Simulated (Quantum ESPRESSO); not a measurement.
# TiO₂: infrared lines

TiO₂ (space group P3̄m1, No. 164), with a = 2.991 Å and c = 5.497 Å. Zone-centre modes computed with PBE in Quantum ESPRESSO (a plane-wave cutoff of 612 eV and 9 × 9 × 6 k-points), at the computed lattice constants. Each line is drawn with a width of 6 cm⁻¹, chosen for the plot; the lines are those of transverse modes, and the longitudinal ones of polar modes lie higher.

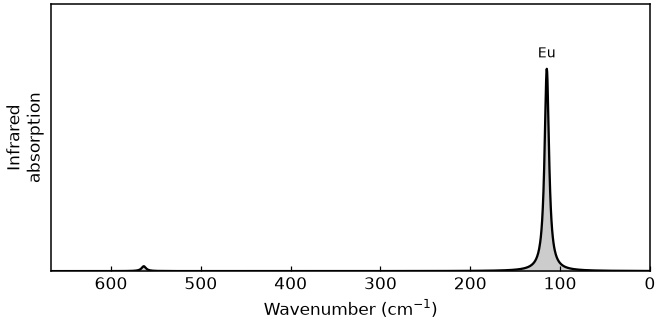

**At which wavenumber is the strongest infrared line?** 114.8 cm⁻¹.

**How many lines does the infrared spectrum show, counting those above 3 % of the strongest?** One, although there are 6 optical modes at the zone centre.

| frequency (cm⁻¹) | modes | symmetry | infrared (strongest = 100) |
| --- | --- | --- | --- |
| 114.8 | 2 | Eu | 100 |
| 480.2 | 2 | Eg | 0 |
| 563.5 | 1 | A2u | 2.4 |
| 577.0 | 1 | A1g | 0 |

This is a hypothetical crystal: its structure was drawn up for calculations, not measured.

Measured cost of this study's runs, whether or not they are used above (PBE, TiO2, 3 atoms, k-mesh 9×9×6, cutoff 45 Ry), on shared hosts:

| program | run | hardware | wall time |
| --- | --- | --- | --- |
| Quantum ESPRESSO's pw.x | SCF | 4 MPI ranks of Arm Neoverse V2 | 12 s |
| Quantum ESPRESSO's ph.x | phonons by linear response | 4 MPI ranks of Arm Neoverse V2 | 2.6 min |
| Quantum ESPRESSO's dynmat.x | zone-centre modes, IR and Raman | 1 thread of Arm Neoverse V2 | 0.47 s |

Each time is that of one step. Some steps read the files of earlier runs, which need not all be listed here.

[This study's Quantum ESPRESSO runs used version 7.5.]
